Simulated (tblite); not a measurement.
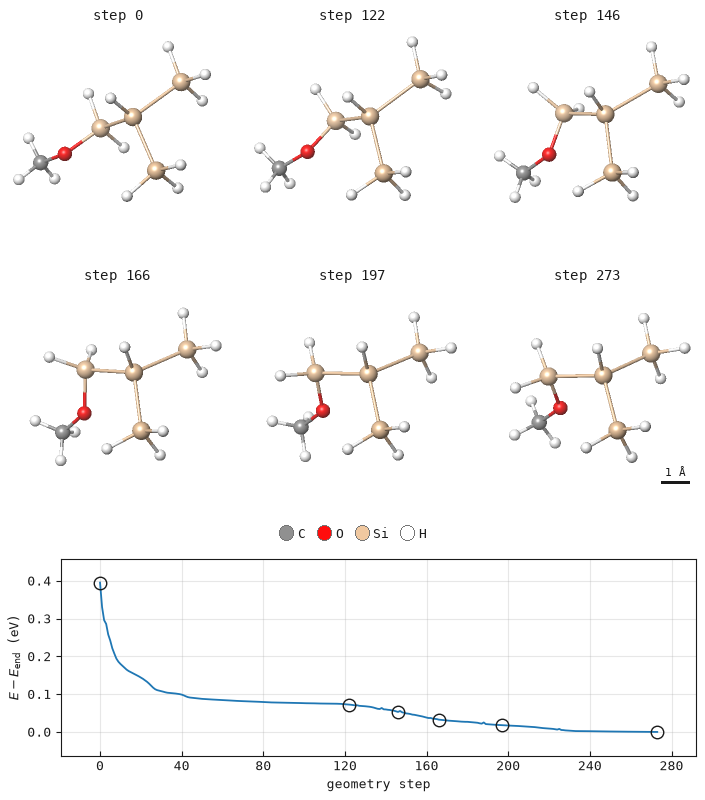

Frames of a relaxation of CH$_{12}$OSi$_{4}$, marked on the history of the run. The picture is a ball-and-stick view, seen at a tilt.

These are results of GFN2-xTB geometry optimisation, gas phase (tblite), not measurements. 

**What happens along the run?**

Over 273 geometry steps the energy falls by 0.395 eV. An H atom moves most after the best rigid fit: 3.33 Å. Largest moves by element: H 3.33 Å, Si 1.22 Å, C 1.18 Å, O 1.13 Å. Near-neighbour distances that change, for instance: Si–Si 2.259 → 2.333 Å, Si–Si 2.283 → 2.333 Å, C–O 1.432 → 1.390 Å, O–Si 1.655 → 1.631 Å. Among the angles between lasting bonds that change: O–Si–Si 110.5° → 95.7°, Si–Si–H 110.3° → 119.4°, C–O–Si 118.3° → 127.0°. Among other motions, groups turn about Si–Si by about 120°. Cost: 9.5 s on 1 thread of Intel(R) Xeon(R) Processor @ 2.50GHz (shared host). From step 0 to 122: H atoms move most (0.74 Å), energy −0.323 eV. From step 122 to 146: H atoms move most (0.97 Å), energy −0.019 eV. From step 146 to 166: an H atom moves most (0.94 Å), energy −0.020 eV. From step 166 to 197: H atoms move most (0.71 Å), energy −0.015 eV. From step 197 to 273: an H atom moves most (0.94 Å), energy −0.018 eV.

| step | E − E(0), eV |
| --- | --- |
| 0 | 0.0000 |
| 1 | -0.0648 |
| 2 | -0.0993 |
| 3 | -0.1093 |
| 4 | -0.1372 |
| 5 | -0.1533 |
| 6 | -0.1736 |
| 7 | -0.1878 |
| 8 | -0.2010 |
| 9 | -0.2093 |
| 10 | -0.2152 |
| 24 | -0.2672 |
| 38 | -0.2942 |
| 52 | -0.3084 |
| 65 | -0.3123 |
| 79 | -0.3157 |
| 93 | -0.3179 |
| 107 | -0.3199 |
| 121 | -0.3224 |
| 135 | -0.3323 |
| 148 | -0.3432 |
| 162 | -0.3582 |
| 176 | -0.3675 |
| 190 | -0.3748 |
| 204 | -0.3793 |
| 218 | -0.3854 |
| 231 | -0.3925 |
| 245 | -0.3935 |
| 259 | -0.3946 |
| 273 | -0.3952 |
